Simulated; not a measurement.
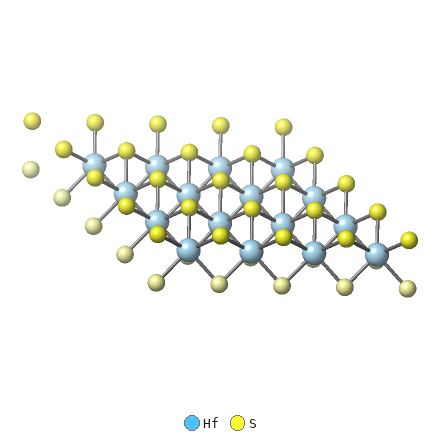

The system is Br on a two-dimensional sheet of HfS₂ of the 1H type (12 atoms of substrate and one adsorbate in a 2 × 2 cell); the picture shows it without the atoms that are moved over the map. 
- Br is moved over the surface cell at a fixed height above a rigid substrate; the origin of the map has the adsorbate above S5; the height is held at 2.20 Å.
- Places are given modulo a cell vector. The map is drawn in real space over the plane of the surface.
- Grid: 6 × 6 points; 10 points were computed and 26 follow by symmetry.
- Places are given in fractions of the 1 × 1 surface cell.
- Energies are in eV, from the lowest grid point.
- Energies and slopes of some neighbouring points disagree (a jump in structure or state, or too coarse a mesh). The magnetic moment jumps between some neighbouring points. At a fixed height the lowest place need not be the adsorption site.
- Method: DFT PBE+D3(BJ), scalar-relativistic, plane waves, PAW. Settings: cutoff 420 eV, k-mesh 6×6×1, gaussian smearing 0.05 eV, spin-polarised.

Range: position of Br13 along the first surface vector from 0.000 to 0.833; position of Br13 along the second surface vector from 0.000 to 0.833.

**Predict the map.**

The lowest grid point is at the top site over a surface S atom, (0/6, 0/6) of the cell vectors. The highest grid point, a threefold hollow, (2/6, 4/6) of the cell vectors, lies 0.777 eV above the lowest. At the lowest point the adsorbate has 1 S at 2.20 Å as nearest neighbours, at the highest 3 S at 2.99 Å.

```
second ↓, first →    0/6    1/6    2/6    3/6    4/6    5/6
              5/6  0.052  0.195  0.476  0.476  0.195  0.052
              4/6  0.248  0.476  0.777  0.476  0.248  0.163
              3/6  0.590  0.476  0.476  0.590  0.422  0.422
              2/6  0.248  0.195  0.248  0.422  0.690  0.422
              1/6  0.052  0.052  0.163  0.422  0.422  0.163
              0/6  0.000  0.052  0.248  0.590  0.248  0.052
```

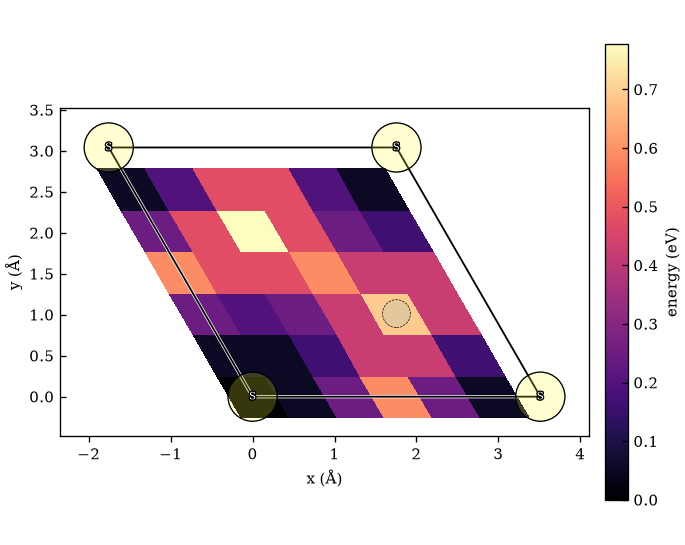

In the figure: one coloured cell a grid point, labelled circles for the atoms of the top layer and small ones for the second layer, the outline of one cell of the plane.

Time for the 10 points that were run: 70 min on 2 threads of Arm Neoverse N1 (shared host).

PAW datasets: the set soft_1.
